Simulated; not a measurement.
# States layer by layer in Si/Al(111)

The density of states of Si/Al(111), projected onto the atoms of each layer (PBEsol, 6 × 6 k-points in the plane). Symbols along the top name the layers, the dashed line is the Fermi level. The brightest or darkest 1 % of values share one colour.

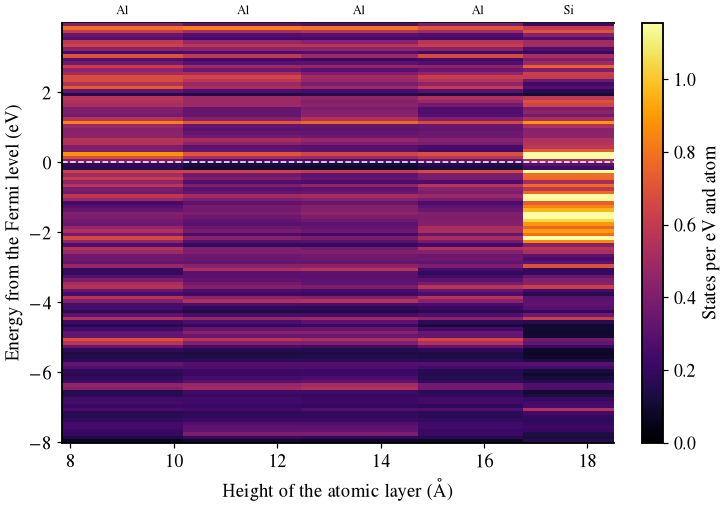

The filled Si states in this window gather around −1.3 eV: 40 % of them lie within 0.75 eV of it. Within 1 eV of the Fermi level the Si layer at 17.6 Å (one atom a cell, where full layers have four) has the most states, 0.73 per eV and atom, and the Al layers at 11.3 and 13.6 Å the fewest, 0.36. There is one Si atom to 28.4 Å² of surface. Si sits on the upper face alone, in fcc hollows; whether it would rather sit elsewhere isn't told here. The lower face is bare.

Values given without a source come from calculations.

Run time: 50 s on 4 threads of Arm Neoverse V2, shared host (relaxation of atoms and DOS, PBEsol, Al16Si, 17 atoms, k-mesh 6×6×1, cutoff 420 eV).
